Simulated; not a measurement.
# The pair CH₂F₂···COS: a pair, distance and turn, part 2 of 2

A grid of calculations on the pair CH₂F₂···COS, to see where the energy is lowest and how it rises around there.

RKS PBE-D4/def2-SVPD.

## (3) Reference: CH₂F₂ by itself, as typed

The input, input.yaml:

```yaml
crystal:
  periodic: [false, false, false]
  atoms:
    - { symbol: F, position_ang: [0.920607, 0.683399, -0.961456] }
    - { symbol: C, position_ang: [-0.03294, -0.21248, -1.371671] }
    - { symbol: F, position_ang: [-1.237919, 0.152226, -0.828448] }
    - { symbol: H, position_ang: [-0.113532, -0.161604, -2.476227] }
    - { symbol: H, position_ang: [0.237916, -1.216705, -0.987149] }
basis:
  gaussian: { orbitals: def2-SVPD }
hamiltonian:
  xc: pbe
  dispersion: d4
output:
  forces: true
```

Launch:

```bash
$ dft run input.yaml --threads 1 --pin off --max-ram 2560MiB --backend cpu --events-out ev --progress --plain --runs-dir out
```

The log of the run (excerpt; [...] marks lines left out):

```text
Warning: RAYON_NUM_THREADS=1 ignored (pool sized by the plan → 1); use --threads N
[...]
Functional definition: PBE
[...]
667 factors; their error is unknown
[...]
mean field -6492.17888645 eV, -238.5831735201 hartree, gradient 1.6e-5 eV, S^2 0.000000; 0 other end points of the search recorded, 0 dependent functions left out
[...]
reference -6492.17892072 eV, -238.5831747795 hartree; 13, 13 occupied and 69, 69 virtual orbitals, 667 factors
Total energy: -6492.21556337 eV, -238.5845213722 hartree
Atom 0 at     0.920607     0.683399    -0.961456 Å, force     0.001378    -0.015280    -0.014057 eV/Å
Atom 1 at    -0.032940    -0.212480    -1.371671 Å, force    -0.010760     0.060909     0.061079 eV/Å
Atom 2 at    -1.237919     0.152226    -0.828448 Å, force     0.003933    -0.014653    -0.013947 eV/Å
Atom 3 at    -0.113532    -0.161604    -2.476227 Å, force     0.001991    -0.013091    -0.021022 eV/Å
Atom 4 at     0.237916    -1.216705    -0.987149 Å, force     0.003458    -0.017885    -0.012053 eV/Å
Dipole moment:     0.061851    -0.310168    -0.234631 e Å
```

Run time: 2.3 s. Hardware: 1 thread of Arm Neoverse N1, shared host; peak memory 0.087 GiB.

## (4) The part COS alone, at the geometry typed

The input, input.yaml:

```yaml
crystal:
  periodic: [false, false, false]
  atoms:
    - { symbol: O, position_ang: [-0.235709, 1.521017, 2.202096] }
    - { symbol: C, position_ang: [0.042544, 0.383723, 2.202831] }
    - { symbol: S, position_ang: [0.419034, -1.149576, 2.220024] }
basis:
  gaussian: { orbitals: def2-SVPD }
hamiltonian:
  xc: pbe
  dispersion: d4
output:
  forces: true
```

Launch:

```bash
$ dft run input.yaml --threads 1 --pin off --max-ram 2560MiB --backend cpu --events-out ev --progress --plain --runs-dir out
```

The log of the run (excerpt; [...] marks lines left out):

```text
Warning: RAYON_NUM_THREADS=1 ignored (pool sized by the plan → 1); use --threads N
[...]
[... 1 set-up line as earlier in the session ...]
[...]
624 factors; their error is unknown
[...]
mean field -13906.58760869 eV, -511.0576683957 hartree, gradient 4.0e-5 eV, S^2 0.000000; 0 other end points of the search recorded, 0 dependent functions left out
[...]
reference -13906.58765511 eV, -511.0576701016 hartree; 15, 15 occupied and 55, 55 virtual orbitals, 624 factors
Total energy: -13906.63469684 eV, -511.0593988533 hartree
Atom 0 at    -0.235709     1.521017     2.202096 Å, force    -0.046573     0.179289    -0.032623 eV/Å
Atom 1 at     0.042544     0.383723     2.202831 Å, force     0.069769    -0.265581     0.057702 eV/Å
Atom 2 at     0.419034    -1.149576     2.220024 Å, force    -0.023197     0.086292    -0.025079 eV/Å
Dipole moment:     0.037225    -0.152041     0.000418 e Å
```

Run time: 1.8 s. Hardware: 1 thread of Arm Neoverse N1, shared host; peak memory 0.086 GiB.

## (5) The grid

The axes are (1) distance C2···S8: 13 values from 3.141 to 5.741 Å; (2) turn of O6, C7, S8 about its own atom S8: 12 values from −180 to 150 °, periodic.

Nothing else is relaxed (both partners rigid). Energies count from the two partners far apart, frozen as in the relaxed pair, each in its own basis (no counterpoise correction). Points are written as (first, second).

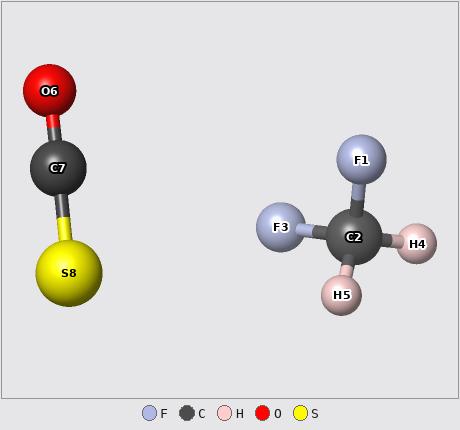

The geometry at (5.443 Å, −60°).

Below, 3 of the grid's runs; all are launched alike.

## (6) The run at (3.700 Å, 0°)

The input, input.yaml:

```yaml
crystal:
  periodic: [false, false, false]
  atoms:
    - { symbol: F, position_ang: [0.920607, 0.683399, -0.961456] }
    - { symbol: C, position_ang: [-0.03294, -0.21248, -1.371671] }
    - { symbol: F, position_ang: [-1.237919, 0.152226, -0.828448] }
    - { symbol: H, position_ang: [-0.113532, -0.161604, -2.476227] }
    - { symbol: H, position_ang: [0.237916, -1.216705, -0.987149] }
    - { symbol: O, position_ang: [-0.240465, 1.530877, 2.164305] }
    - { symbol: C, position_ang: [0.037789, 0.393583, 2.16504] }
    - { symbol: S, position_ang: [0.414279, -1.139716, 2.182232] }
basis:
  gaussian: { orbitals: def2-SVPD }
hamiltonian:
  xc: pbe
  dispersion: d4
output:
  forces: true
```

Launch:

```bash
$ dft run input.yaml --threads 1 --pin off --max-ram 2560MiB --backend cpu --events-out ev --progress --plain --runs-dir out
```

The log of the run (excerpt; [...] marks lines left out):

```text
Warning: RAYON_NUM_THREADS=1 ignored (pool sized by the plan → 1); use --threads N
[...]
[... 1 set-up line as earlier in the session ...]
[...]
1291 factors; their error is unknown
[...]
mean field -20398.80273398 eV, -749.6421736685 hartree, gradient 5.5e-5 eV, S^2 0.000000; 0 other end points of the search recorded, 0 dependent functions left out
[...]
reference -20398.80279070 eV, -749.6421757532 hartree; 28, 28 occupied and 124, 124 virtual orbitals, 1291 factors
Total energy: -20398.94438938 eV, -749.6473794086 hartree
Atom 0 at     0.920607     0.683399    -0.961456 Å, force    -0.000269     0.001202    -0.003653 eV/Å
Atom 1 at    -0.032940    -0.212480    -1.371671 Å, force     0.000470    -0.002624    -0.008863 eV/Å
Atom 2 at    -1.237919     0.152226    -0.828448 Å, force    -0.000955     0.001065    -0.003328 eV/Å
Atom 3 at    -0.113532    -0.161604    -2.476227 Å, force    -0.000090     0.000966     0.001277 eV/Å
Atom 4 at     0.237916    -1.216705    -0.987149 Å, force    -0.000556     0.001425    -0.000209 eV/Å
Atom 5 at    -0.240465     1.530877     2.164305 Å, force     0.000531    -0.004938     0.000953 eV/Å
Atom 6 at     0.037789     0.393583     2.165040 Å, force     0.000102     0.005991     0.005656 eV/Å
Atom 7 at     0.414279    -1.139716     2.182232 Å, force     0.000768    -0.003088     0.008166 eV/Å
Dipole moment:     0.087265    -0.416087    -0.242208 e Å
```

Run time: 9.2 s. Hardware: 1 thread of Arm Neoverse N1, shared host; peak memory 0.18 GiB.

On the map this point reads −2.17 kcal/mol.

## (7) Grid point (5.443 Å, −60°)

Changes to input.yaml since step 6:

```diff
@@ -8,5 +8,5 @@
     - { symbol: H, position_ang: [0.237916, -1.216705, -0.987149] }
-    - { symbol: O, position_ang: [-0.240465, 1.530877, 2.164305] }
-    - { symbol: C, position_ang: [0.037789, 0.393583, 2.16504] }
-    - { symbol: S, position_ang: [0.414279, -1.139716, 2.182232] }
+    - { symbol: O, position_ang: [0.657901, 1.155146, 4.169449] }
+    - { symbol: C, position_ang: [0.649377, -0.007563, 4.031984] }
+    - { symbol: S, position_ang: [0.624955, -1.576519, 3.856409] }
 basis:
```

Launch:

```bash
$ dft run input.yaml --threads 1 --pin off --max-ram 2560MiB --backend cpu --events-out ev --progress --plain --runs-dir out
```

The log of the run (excerpt; [...] marks lines left out):

```text
Warning: RAYON_NUM_THREADS=1 ignored (pool sized by the plan → 1); use --threads N
[...]
[... 1 set-up line as earlier in the session ...]
[...]
1291 factors; their error is unknown
[...]
mean field -20398.77471071 eV, -749.6411438324 hartree, gradient 2.9e-5 eV, S^2 0.000000; 0 other end points of the search recorded, 0 dependent functions left out
[...]
reference -20398.77477495 eV, -749.6411461933 hartree; 28, 28 occupied and 124, 124 virtual orbitals, 1291 factors
Total energy: -20398.86618340 eV, -749.6445053918 hartree
Atom 0 at     0.920607     0.683399    -0.961456 Å, force     0.001336    -0.017785    -0.007314 eV/Å
Atom 1 at    -0.032940    -0.212480    -1.371671 Å, force    -0.010870     0.060726     0.064822 eV/Å
Atom 2 at    -1.237919     0.152226    -0.828448 Å, force     0.005992    -0.016279    -0.008676 eV/Å
Atom 3 at    -0.113532    -0.161604    -2.476227 Å, force     0.002074    -0.012378    -0.019953 eV/Å
Atom 4 at     0.237916    -1.216705    -0.987149 Å, force     0.004120    -0.018724    -0.008405 eV/Å
Atom 5 at     0.657901     1.155146     4.169449 Å, force     0.027855     0.130249     0.003317 eV/Å
Atom 6 at     0.649377    -0.007563     4.031984 Å, force    -0.049634    -0.188784    -0.008620 eV/Å
Atom 7 at     0.624955    -1.576519     3.856409 Å, force     0.019127     0.062975    -0.015170 eV/Å
Dipole moment:     0.058279    -0.448381    -0.251289 e Å
```

Wall time 8.2 s (1 thread of Arm Neoverse N1, shared host); peak memory 0.17 GiB.

That is −0.37 kcal/mol from the zero.

## (8) Grid point (3.221 Å, −60°)

Changes to input.yaml since step 7:

```diff
@@ -8,5 +8,5 @@
     - { symbol: H, position_ang: [0.237916, -1.216705, -0.987149] }
-    - { symbol: O, position_ang: [0.657901, 1.155146, 4.169449] }
-    - { symbol: C, position_ang: [0.649377, -0.007563, 4.031984] }
-    - { symbol: S, position_ang: [0.624955, -1.576519, 3.856409] }
+    - { symbol: O, position_ang: [0.389328, 1.711989, 2.035186] }
+    - { symbol: C, position_ang: [0.380804, 0.54928, 1.897721] }
+    - { symbol: S, position_ang: [0.356382, -1.019676, 1.722146] }
 basis:
```

Launch:

```bash
$ dft run input.yaml --threads 1 --pin off --max-ram 2560MiB --backend cpu --events-out ev --progress --plain --runs-dir out
```

The log of the run (excerpt; [...] marks lines left out):

```text
Warning: RAYON_NUM_THREADS=1 ignored (pool sized by the plan → 1); use --threads N
[...]
[... 1 set-up line as earlier in the session ...]
[...]
1291 factors; their error is unknown
[...]
mean field -20398.71651755 eV, -749.6390052735 hartree, gradient 6.1e-5 eV, S^2 0.000000; 0 other end points of the search recorded, 0 dependent functions left out
[...]
reference -20398.71657291 eV, -749.6390073079 hartree; 28, 28 occupied and 124, 124 virtual orbitals, 1291 factors
Total energy: -20398.87301298 eV, -749.6447563744 hartree
Atom 0 at     0.920607     0.683399    -0.961456 Å, force     0.007191     0.038764    -0.090999 eV/Å
Atom 1 at    -0.032940    -0.212480    -1.371671 Å, force    -0.048269    -0.012057    -0.170686 eV/Å
Atom 2 at    -1.237919     0.152226    -0.828448 Å, force    -0.001764     0.030643    -0.072615 eV/Å
Atom 3 at    -0.113532    -0.161604    -2.476227 Å, force     0.002171     0.013465     0.010107 eV/Å
Atom 4 at     0.237916    -1.216705    -0.987149 Å, force    -0.002961     0.029008    -0.047431 eV/Å
Atom 5 at     0.389328     1.711989     2.035186 Å, force     0.016649     0.002448     0.007153 eV/Å
Atom 6 at     0.380804     0.549280     1.897721 Å, force    -0.033607    -0.065976     0.031533 eV/Å
Atom 7 at     0.356382    -1.019676     1.722146 Å, force     0.060588    -0.036296     0.332940 eV/Å
Dipole moment:     0.050444    -0.411163    -0.272108 e Å
```

Run time: 9.2 s. Hardware: 1 thread of Arm Neoverse N1, shared host; peak memory 0.18 GiB.

On the map this point reads −0.52 kcal/mol.

## (9) The map

156 points were computed. Energies in kcal/mol, from the two partners far apart, frozen as in the relaxed pair, each in its own basis (no counterpoise correction):

```tsv
turn of O6, C7, S8 about its own atom S8 (°) ↓, distance C2···S8 (Å) →	3.141	3.221	3.353	3.514	3.700	3.904	4.126	4.364	4.615	4.879	5.155	5.443	5.741
150	0.46	−0.18	−0.86	−1.27	−1.42	−1.36	−1.18	−0.95	−0.73	−0.55	−0.39	−0.27	−0.18
120	0.30	−0.36	−1.06	−1.46	−1.58	−1.50	−1.29	−1.04	−0.80	−0.59	−0.43	−0.29	−0.20
90	0.17	−0.55	−1.30	−1.71	−1.82	−1.70	−1.46	−1.17	−0.90	−0.66	−0.48	−0.33	−0.22
60	0.33	−0.52	−1.41	−1.91	−2.04	−1.91	−1.64	−1.32	−1.01	−0.74	−0.53	−0.37	−0.24
30	0.84	−0.19	−1.28	−1.94	−2.15	−2.05	−1.78	−1.43	−1.10	−0.81	−0.58	−0.40	−0.27
0	1.12	0.02	−1.17	−1.90	−2.17	−2.09	−1.82	−1.48	−1.14	−0.84	−0.60	−0.41	−0.27
−30	0.83	−0.19	−1.28	−1.94	−2.15	−2.05	−1.78	−1.43	−1.10	−0.81	−0.58	−0.40	−0.27
−60	0.33	−0.52	−1.41	−1.91	−2.04	−1.91	−1.64	−1.31	−1.01	−0.74	−0.53	−0.37	−0.24
−90	0.17	−0.55	−1.29	−1.71	−1.81	−1.70	−1.46	−1.17	−0.89	−0.66	−0.48	−0.33	−0.22
−120	0.30	−0.36	−1.05	−1.45	−1.58	−1.50	−1.29	−1.04	−0.80	−0.59	−0.43	−0.29	−0.20
−150	0.46	−0.18	−0.86	−1.27	−1.41	−1.36	−1.18	−0.95	−0.73	−0.54	−0.39	−0.27	−0.18
−180	0.52	−0.11	−0.79	−1.20	−1.36	−1.31	−1.14	−0.92	−0.71	−0.53	−0.38	−0.26	−0.17
```

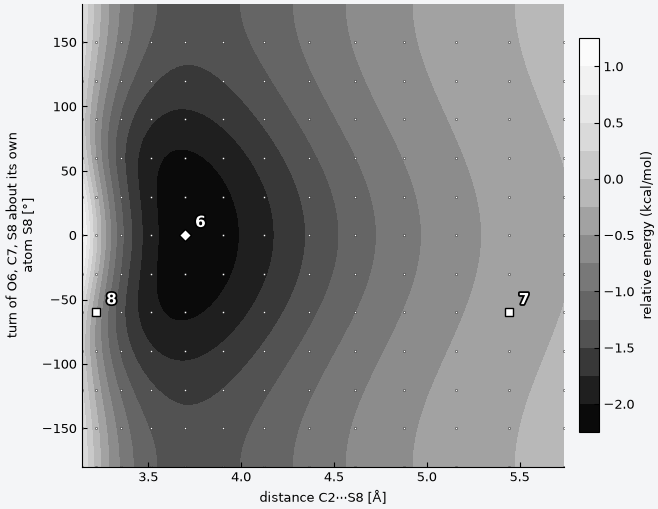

The map; numbers mark the steps of this session that print a point's run. Drawn: filled contours, dots at the grid points. Between grid points the surface is interpolated.

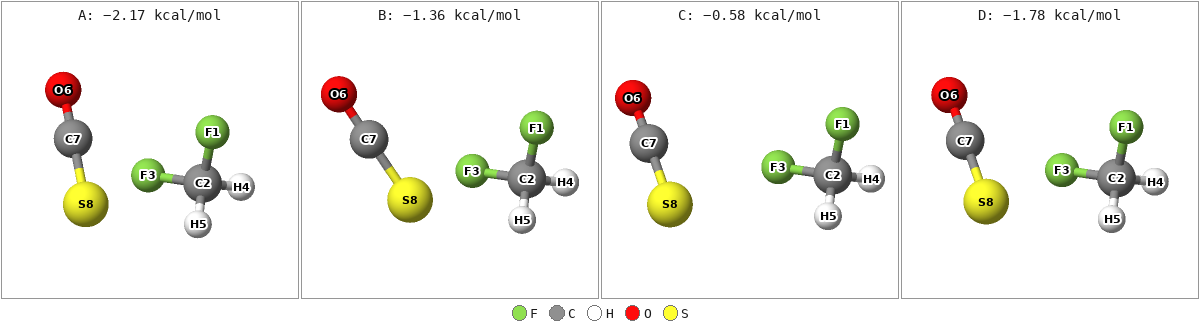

Structures on the grid, at one scale: A at (3.700 Å, 0°); B at (3.700 Å, −180°); C at (5.155 Å, 30°); D at (4.126 Å, 30°).

The dipole moment (D) at each point:

| turn of O6, C7, S8 about its own atom S8 (°) ↓, distance C2···S8 (Å) → | 3.141 | 3.221 | 3.353 | 3.514 | 3.700 | 3.904 | 4.126 | 4.364 | 4.615 | 4.879 | 5.155 | 5.443 | 5.741 |
| --- | --- | --- | --- | --- | --- | --- | --- | --- | --- | --- | --- | --- | --- |
| 150 | 2.46 | 2.45 | 2.45 | 2.46 | 2.47 | 2.48 | 2.49 | 2.51 | 2.53 | 2.54 | 2.56 | 2.57 | 2.58 |
| 120 | 2.44 | 2.43 | 2.43 | 2.43 | 2.44 | 2.46 | 2.47 | 2.49 | 2.51 | 2.52 | 2.54 | 2.55 | 2.56 |
| 90 | 2.41 | 2.41 | 2.40 | 2.41 | 2.42 | 2.43 | 2.44 | 2.46 | 2.48 | 2.49 | 2.50 | 2.52 | 2.53 |
| 60 | 2.39 | 2.38 | 2.38 | 2.38 | 2.39 | 2.40 | 2.41 | 2.43 | 2.44 | 2.46 | 2.47 | 2.48 | 2.49 |
| 30 | 2.37 | 2.36 | 2.35 | 2.35 | 2.36 | 2.37 | 2.39 | 2.40 | 2.42 | 2.43 | 2.45 | 2.46 | 2.47 |
| 0 | 2.36 | 2.35 | 2.34 | 2.34 | 2.35 | 2.36 | 2.38 | 2.39 | 2.41 | 2.42 | 2.44 | 2.45 | 2.46 |
| −30 | 2.37 | 2.36 | 2.35 | 2.35 | 2.36 | 2.37 | 2.39 | 2.40 | 2.42 | 2.43 | 2.45 | 2.46 | 2.47 |
| −60 | 2.39 | 2.38 | 2.38 | 2.38 | 2.39 | 2.40 | 2.41 | 2.43 | 2.44 | 2.46 | 2.47 | 2.48 | 2.50 |
| −90 | 2.41 | 2.41 | 2.40 | 2.41 | 2.42 | 2.43 | 2.44 | 2.46 | 2.48 | 2.49 | 2.50 | 2.52 | 2.53 |
| −120 | 2.44 | 2.43 | 2.43 | 2.44 | 2.44 | 2.46 | 2.47 | 2.49 | 2.51 | 2.52 | 2.54 | 2.55 | 2.56 |
| −150 | 2.46 | 2.45 | 2.45 | 2.46 | 2.47 | 2.48 | 2.49 | 2.51 | 2.53 | 2.54 | 2.56 | 2.57 | 2.58 |
| −180 | 2.47 | 2.46 | 2.46 | 2.46 | 2.47 | 2.49 | 2.50 | 2.52 | 2.54 | 2.55 | 2.57 | 2.58 | 2.59 |

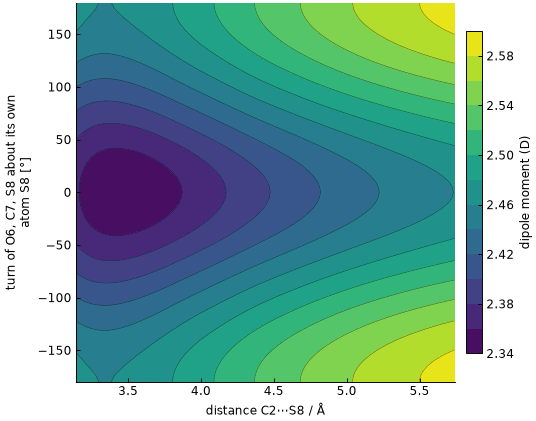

The dipole moment over the grid. Drawn: filled contours. Between grid points the surface is interpolated.

The largest force on an atom (eV/Å) at each point:

```
turn of O6, C7, S8 about its own atom S8 (°) ↓, distance C2···S8 (Å) →  3.141  3.221  3.353  3.514  3.700  3.904  4.126  4.364  4.615  4.879  5.155  5.443  5.741
                                                                   150   0.50   0.39   0.27   0.24   0.23   0.22   0.22   0.22   0.23   0.23   0.24   0.24   0.25
                                                                   120   0.49   0.38   0.25   0.21   0.20   0.20   0.20   0.20   0.21   0.22   0.22   0.23   0.24
                                                                    90   0.47   0.36   0.23   0.15   0.15   0.15   0.16   0.17   0.18   0.19   0.20   0.22   0.23
                                                                    60   0.46   0.34   0.20   0.10   0.09   0.10   0.11   0.13   0.15   0.16   0.18   0.20   0.21
                                                                    30   0.45   0.33   0.19   0.08   0.03   0.05   0.07   0.09   0.11   0.14   0.16   0.18   0.19
                                                                     0   0.44   0.32   0.18   0.07   0.01   0.03   0.05   0.07   0.10   0.13   0.15   0.17   0.19
                                                                   −30   0.45   0.33   0.19   0.08   0.03   0.05   0.07   0.09   0.11   0.14   0.16   0.18   0.19
                                                                   −60   0.46   0.34   0.20   0.10   0.09   0.10   0.11   0.13   0.15   0.16   0.18   0.20   0.21
                                                                   −90   0.47   0.36   0.23   0.15   0.15   0.15   0.16   0.17   0.18   0.19   0.20   0.22   0.23
                                                                  −120   0.49   0.38   0.25   0.21   0.20   0.19   0.20   0.20   0.21   0.22   0.22   0.23   0.24
                                                                  −150   0.50   0.39   0.27   0.24   0.23   0.22   0.22   0.22   0.23   0.23   0.24   0.24   0.25
                                                                  −180   0.50   0.40   0.27   0.25   0.24   0.23   0.23   0.23   0.23   0.24   0.24   0.25   0.25
```

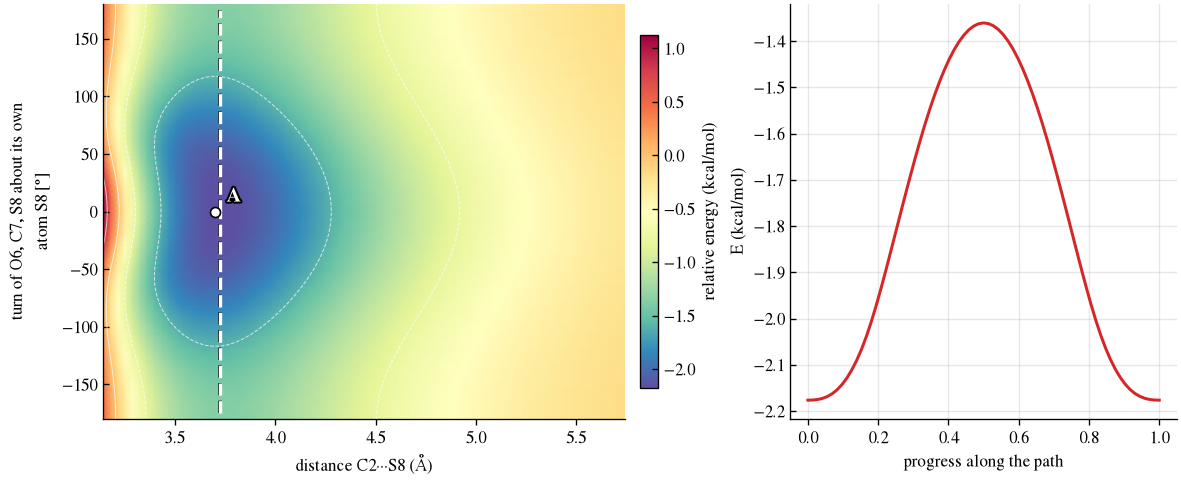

The easiest path on the interpolated surface, from A. In the figure: a smooth colour map, a line along the lowest path, the energy along the path at the right. Between grid points the surface is interpolated.

## (10) Results

What follows sums up all 2 parts.

```
                       quantity                                                                        value
                   lowest point                                                (3.700 Å, 0°), −2.17 kcal/mol
         highest computed point                                (3.141 Å, 0°), 3.29 kcal/mol above the lowest
              dipole moment (D)  2.34 at (3.514 Å, 0°) to 2.59 at (5.741 Å, −180°); 2.35 at the lowest point
largest force on an atom (eV/Å)  0.01 at (3.700 Å, 0°) to 0.50 at (3.141 Å, −180°); 0.01 at the lowest point
        time for the whole task                                              43 min on 1 thread, shared host
```

**Reading.** The lowest computed point is at (3.700 Å, 0°), −2.17 kcal/mol from the two partners far apart, frozen as in the relaxed pair, each in its own basis (no counterpoise correction). The grid is coarse, so the lowest point of the scanned range may lie between grid points; coordinates that were held can hide deeper minima. No other kind of well shows on this grid. The highest computed point, (3.141 Å, 0°), lies 3.29 kcal/mol above the lowest. On the interpolated surface the easiest way out of the lowest well to its copy in the next cell or period passes a barrier of about 0.82 kcal/mol. Round the minimum the two coordinates are nearly uncoupled. No counterpoise correction was made, so wells between separate parts tend to come out somewhat too deep.
